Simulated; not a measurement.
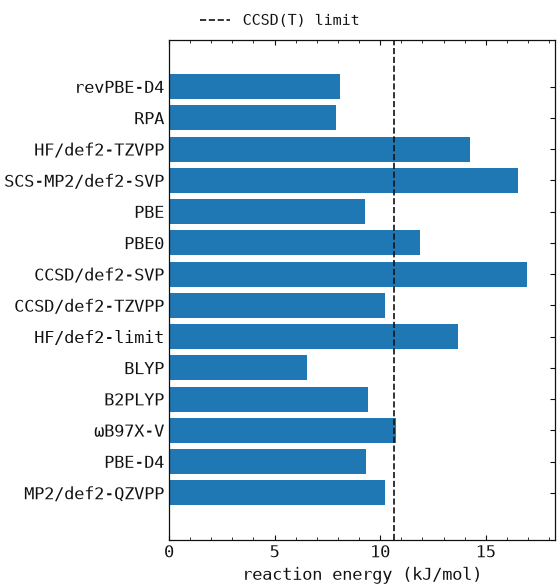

Electronic reaction energy of GeH₂Br₂ ([Br][GeH2][Br]) + CHClF₂ (FC(F)Cl) → GeH₂BrCl ([Cl][GeH2][Br]) + CHBrF₂ (FC(F)Br) (SMILES in brackets) at several levels (functionals in def2-TZVPP unless a basis is named), isolated molecules at PBE0-D4 triple-zeta geometries, minima by their frequencies, no zero-point or thermal terms. The line is frozen-core CCSD(T) at the basis limit (MP2 extrapolated from triple and quadruple zeta, plus CCSD(T) less MP2 in a smaller set). RPA and B2PLYP hold a correlation term that converges slowly with the basis, so part of the distance to the limit is basis error. No dispersion term is added to PBE, PBE0, BLYP and B2PLYP. The distance of SCS-MP2/def2-SVP, CCSD/def2-SVP, CCSD/def2-TZVPP and MP2/def2-QZVPP to the limit includes basis error.

Q: What range do the values span, the line included?

A: From 6.5 kJ/mol (BLYP) to 16.9 kJ/mol (CCSD/def2-SVP).

Q: Give the values.

A:
| level | kJ/mol | less CCSD(T) limit |
| --- | --- | --- |
| revPBE-D4 | 8.1 | −2.6 |
| RPA | 7.9 | −2.7 |
| HF/def2-TZVPP | 14.2 | 3.6 |
| SCS-MP2/def2-SVP | 16.5 | 5.9 |
| PBE | 9.3 | −1.4 |
| PBE0 | 11.9 | 1.2 |
| CCSD/def2-SVP | 16.9 | 6.3 |
| CCSD/def2-TZVPP | 10.2 | −0.4 |
| HF/def2-limit | 13.7 | 3.0 |
| BLYP | 6.5 | −4.1 |
| B2PLYP | 9.4 | −1.2 |
| ωB97X-V | 10.8 | 0.1 |
| PBE-D4 | 9.3 | −1.3 |
| MP2/def2-QZVPP | 10.2 | −0.4 |
| CCSD(T) limit | 10.7 | 0.0 |

Note: no scalar relativity up to krypton; outer-core shells are correlated without core-valence functions, which makes the correlated values less sure.
